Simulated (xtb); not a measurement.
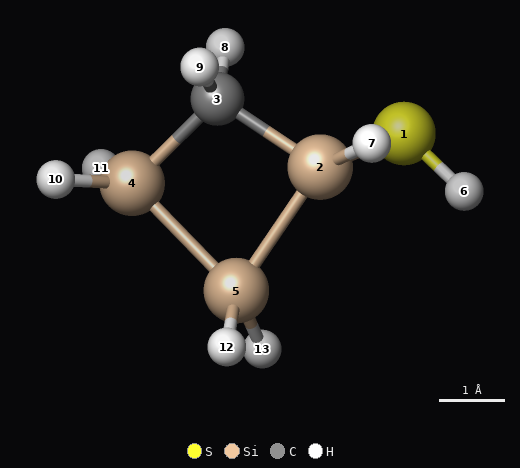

Figure 1. The structure as given in the input (ball-and-stick view, seen on its broad side; atoms are numbered from 1 in the order of the input). Bond lengths as drawn: C–H 1.09 Å, C–Si 1.93 Å, H–S 1.32 Å, H–Si 1.47 Å, Si–Si 2.35 Å and S–Si 2.18 Å.

Single-point calculation of CH₈SSi₃

CH₈SSi₃, SMILES S[SiH]1C[SiH2][SiH2]1, computed with GFN1-xTB (xtb 6.7.1).

The geometry comes from this level: GFN2-xTB.

The program's output:
```
* xtb version 6.7.1
   ID    Z sym.   atoms
    1   16 S      1
    2   14 Si     2, 4, 5
    3    6 C      3
    4    1 H      6-13

           -------------------------------------------------
          |                Calculation Setup                |
           -------------------------------------------------

          program call               : xtb geom.xyz --uhf 0 --scc --input input.inp --gfn 1
          coordinate file            : geom.xyz
          omp threads                :                     1

           -------------------------------------------------
          |                 G F N 1 - x T B                 |
           -------------------------------------------------

      * Hamiltonian:
        H0-scaling (s, p, d)           1.850000    2.250000    2.000000
        zeta-weighting                 0.000000
      * Dispersion:
        s8                             2.400000
        a1                             0.630000
        a2                             5.000000
        s9                             0.000000
      * Repulsion:
        kExp                           1.500000
        rExp                           1.000000
      * Coulomb:
        alpha                          2.000000
        third order                    atomic
        anisotropic                    false
      * Halogen bond correction:
        rad-scale                      1.300000
        damping                        0.440000

          ...................................................
          :                      SETUP                      :
          :.................................................:
          :  # basis functions                  60          :
          :  # atomic orbitals                  56          :
          :  # shells                           30          :
          :  # electrons                        30          :
          :  # halogen bonds                     0          :
          :  max. iterations                   250          :
          :  Hamiltonian                  GFN1-xTB          :
          :  restarted?                      false          :
          :  GBSA solvation                  false          :
          :  PC potential                    false          :
          :  electronic temp.          300.0000000     K    :
          :  accuracy                    1.0000000          :
          :  -> integral cutoff          0.2500000E+02      :
          :  -> integral neglect         0.1000000E-07      :
          :  -> SCF convergence          0.1000000E-05 Eh   :
          :  -> wf. convergence          0.2000000E-04 e    :
          :  Broyden damping             0.4000000          :
          :  net charge                          0          :
          :  unpaired electrons                  0          :
          ...................................................

 iter      E             dE          RMSdq      gap      omega  full diag
   1    -15.7658230 -0.157658E+02  0.664E+00    3.38       0.0  T
   2    -15.8031589 -0.373359E-01  0.367E+00    3.02       1.0  T
   3    -15.8022559  0.903012E-03  0.102E+00    3.09       1.0  T
   4    -15.8048346 -0.257873E-02  0.158E-01    3.05       1.0  T
   5    -15.8051389 -0.304260E-03  0.437E-02    3.05       1.0  T
   6    -15.8051529 -0.140112E-04  0.107E-02    3.05       2.6  T
   7    -15.8051531 -0.233561E-06  0.272E-03    3.05      10.2  T
   8    -15.8051531 -0.623879E-08  0.749E-04    3.05      37.0  T
   9    -15.8051531 -0.122157E-08  0.117E-04    3.05     236.4  T
  10    -15.8051531 -0.991172E-10  0.300E-05    3.05     923.2  T

   *** convergence criteria satisfied after 10 iterations ***

         #    Occupation            Energy/Eh            Energy/eV
      -------------------------------------------------------------
         1        2.0000           -0.8541333             -23.2422
       ...           ...                  ...                  ...
         9        2.0000           -0.4769020             -12.9772
        10        2.0000           -0.4698860             -12.7862
        11        2.0000           -0.4502480             -12.2519
        12        2.0000           -0.4310970             -11.7307
        13        2.0000           -0.4250584             -11.5664
        14        2.0000           -0.4129178             -11.2361
        15        2.0000           -0.3874181             -10.5422 (HOMO)
        16                         -0.2752861              -7.4909 (LUMO)
        17                         -0.2448755              -6.6634
        18                         -0.2236998              -6.0872
        19                         -0.2069318              -5.6309
        20                         -0.1769728              -4.8157
       ...                                ...                  ...
        56                          1.9824306              53.9447
      -------------------------------------------------------------
                  HL-Gap            0.1121320 Eh            3.0513 eV
             Fermi-level           -0.3313521 Eh           -9.0165 eV

 SCC (total)                   0 d,  0 h,  0 min,  0.151 sec
 SCC setup                      ...        0 min,  0.000 sec (  0.162%)
 Dispersion                     ...        0 min,  0.000 sec (  0.094%)
 classical contributions        ...        0 min,  0.000 sec (  0.030%)
 integral evaluation            ...        0 min,  0.050 sec ( 33.213%)
 iterations                     ...        0 min,  0.040 sec ( 26.242%)
 molecular gradient             ...        0 min,  0.060 sec ( 39.873%)
 printout                       ...        0 min,  0.001 sec (  0.364%)

         :::::::::::::::::::::::::::::::::::::::::::::::::::::
         ::                     SUMMARY                     ::
         :::::::::::::::::::::::::::::::::::::::::::::::::::::
         :: total energy             -15.679330528898 Eh    ::
         :: gradient norm              0.043727007995 Eh/a0 ::
         :: HOMO-LUMO gap              3.051267604688 eV    ::
         ::.................................................::
         :: SCC energy               -15.805153118008 Eh    ::
         :: -> electrostatic           0.012759329610 Eh    ::
         :: repulsion energy           0.132402301699 Eh    ::
         :: dispersion energy         -0.006579712590 Eh    ::
         :: halogen bond corr.         0.000000000000 Eh    ::
         :: add. restraining           0.000000000000 Eh    ::
         :: total charge               0.000000000000 e     ::
         :::::::::::::::::::::::::::::::::::::::::::::::::::::

           -------------------------------------------------
          |                Property Printout                |
           -------------------------------------------------

    * Orbital Energies and Occupations

         #    Occupation            Energy/Eh            Energy/eV
      -------------------------------------------------------------
         1        2.0000           -0.8541333             -23.2422
       ...           ...                  ...                  ...
         3        2.0000           -0.6123867             -16.6639
         4        2.0000           -0.6058501             -16.4860
         5        2.0000           -0.5646104             -15.3638
         6        2.0000           -0.5307490             -14.4424
         7        2.0000           -0.5096735             -13.8689
         8        2.0000           -0.4796428             -13.0517
         9        2.0000           -0.4769020             -12.9772
        10        2.0000           -0.4698860             -12.7862
        11        2.0000           -0.4502480             -12.2519
        12        2.0000           -0.4310970             -11.7307
        13        2.0000           -0.4250584             -11.5664
        14        2.0000           -0.4129178             -11.2361
        15        2.0000           -0.3874181             -10.5422 (HOMO)
        16                         -0.2752861              -7.4909 (LUMO)
        17                         -0.2448755              -6.6634
        18                         -0.2236998              -6.0872
        19                         -0.2069318              -5.6309
        20                         -0.1769728              -4.8157
        21                         -0.1731371              -4.7113
        22                         -0.1468950              -3.9972
        23                         -0.1419888              -3.8637
        24                         -0.1227282              -3.3396
        25                         -0.1040456              -2.8312
        26                         -0.0959212              -2.6101
       ...                                ...                  ...
        56                          1.9824306              53.9447
      -------------------------------------------------------------
                  HL-Gap            0.1121320 Eh            3.0513 eV
             Fermi-level           -0.3313521 Eh           -9.0165 eV

  Mulliken/CM5 charges         n(s)   n(p)   n(d)
     1S    -0.20248 -0.25002   1.885  4.327 -0.010
     2Si    0.21561  0.06019   1.280  1.799  0.706
     3C    -0.26150 -0.29428   1.034  3.227  0.000
     4Si    0.18662 -0.02369   1.320  1.963  0.530
     5Si    0.08531 -0.08585   1.356  2.121  0.437
     6H     0.15106  0.22362   0.849  0.000  0.000
     7H    -0.06421  0.02167   1.064  0.000  0.000
     8H     0.07426  0.13431   0.926  0.000  0.000
     9H     0.07037  0.13042   0.930  0.000  0.000
    10H    -0.06314  0.02133   1.063  0.000  0.000
    11H    -0.06160  0.02342   1.062  0.000  0.000
    12H    -0.06694  0.01765   1.067  0.000  0.000
    13H    -0.06334  0.02125   1.063  0.000  0.000

Wiberg/Mayer (AO) data.
largest (>0.10) Wiberg bond orders for each atom

 ---------------------------------------------------------------------------
     #   Z sym  total        # sym  WBO       # sym  WBO       # sym  WBO
 ---------------------------------------------------------------------------
     1  16 S    2.330 --     2 Si   1.294     6 H    0.921
     2  14 Si   4.495 --     1 S    1.294     3 C    0.960     5 Si   0.946
                             7 H    0.902     4 Si   0.188
     3   6 C    3.945 --     4 Si   1.007     2 Si   0.960     8 H    0.899
                             9 H    0.895     5 Si   0.109
     4  14 Si   4.177 --     3 C    1.007     5 Si   0.981    11 H    0.908
                            10 H    0.907     2 Si   0.188
     5  14 Si   4.047 --     4 Si   0.981     2 Si   0.946    12 H    0.904
                            13 H    0.902     3 C    0.109
     6   1 H    0.983 --     1 S    0.921
     7   1 H    0.995 --     2 Si   0.902
     8   1 H    0.993 --     3 C    0.899
     9   1 H    0.994 --     3 C    0.895
    10   1 H    0.991 --     4 Si   0.907
    11   1 H    0.991 --     4 Si   0.908
    12   1 H    0.990 --     5 Si   0.904
    13   1 H    0.991 --     5 Si   0.902
 ---------------------------------------------------------------------------

Topologies differ in total number of bonds
Writing topology from bond orders to xtbtopo.mol

 dipole moment from electron density (au)
     X       Y       Z
   0.3667   0.1065   0.0989  total (Debye):    1.003

           -------------------------------------------------
          | TOTAL ENERGY              -15.679330528898 Eh   |
          | GRADIENT NORM               0.043727007995 Eh/α |
          | HOMO-LUMO GAP               3.051267604688 eV   |
           -------------------------------------------------

------------------------------------------------------------------------
------------------------------------------------------------------------
 total:
 *  cpu-time:     0 d,  0 h,  0 min,  0.079 sec
 * ratio c/w:     0.384 speedup
 SCF:
 *  cpu-time:     0 d,  0 h,  0 min,  0.055 sec
 * ratio c/w:     0.362 speedup
```

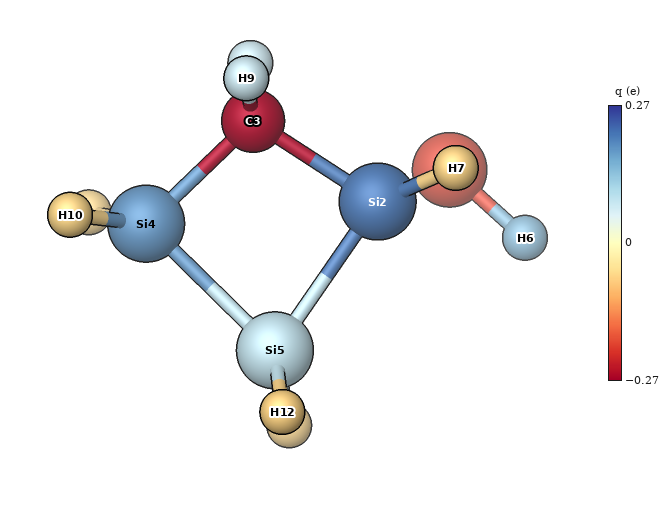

Figure 2. Mulliken charges, as the colour of each atom (ball-and-stick view, seen at a tilt; atoms are numbered from 1 in the order of the input). By element: S −0.20, Si +0.09 to +0.22, C −0.26 and H −0.07 to +0.15 e.

This output came from the following input.

Input (geom.xyz):
```
13
start
S      0.621610    -2.464080    -1.193090
Si     1.086330    -0.554110    -0.254920
C      0.012950     0.756510    -1.170730
Si    -1.317720     1.230240     0.149100
Si    -0.169970    -0.129710     1.680540
H      1.336290    -3.203130    -0.360390
H      2.527820    -0.409530    -0.484130
H     -0.421480     0.378440    -2.094830
H      0.611320     1.619850    -1.460090
H     -1.364060     2.681790     0.366270
H     -2.664910     0.834660    -0.272950
H      0.585640     0.518490     2.761410
H     -0.843820    -1.259420     2.333800
```

File input.inp:
```
$scc
   guess=sad
$end
```

Command:
```bash
xtb geom.xyz --uhf 0 --scc --input input.inp --gfn 1 | tee out.txt
```

Summary:

```csv
quantity,value
outcome,converged
electrons treated,30
total energy,−15.679331 hartree
dispersion energy,−0.006580 hartree
basis functions,60
HOMO,−10.54 eV
LUMO,−7.49 eV
dipole moment,1.00 D
hardware,"1 thread of Intel Xeon @ 2.50GHz (Skylake/Cascade Lake), 189 GiB of memory available, shared host"
peak memory,0.071 GiB
```

Notes:

Settings chosen away from the usual ones: method = gfn1-xtb; task = energy; x = {"guess": "sad"}.
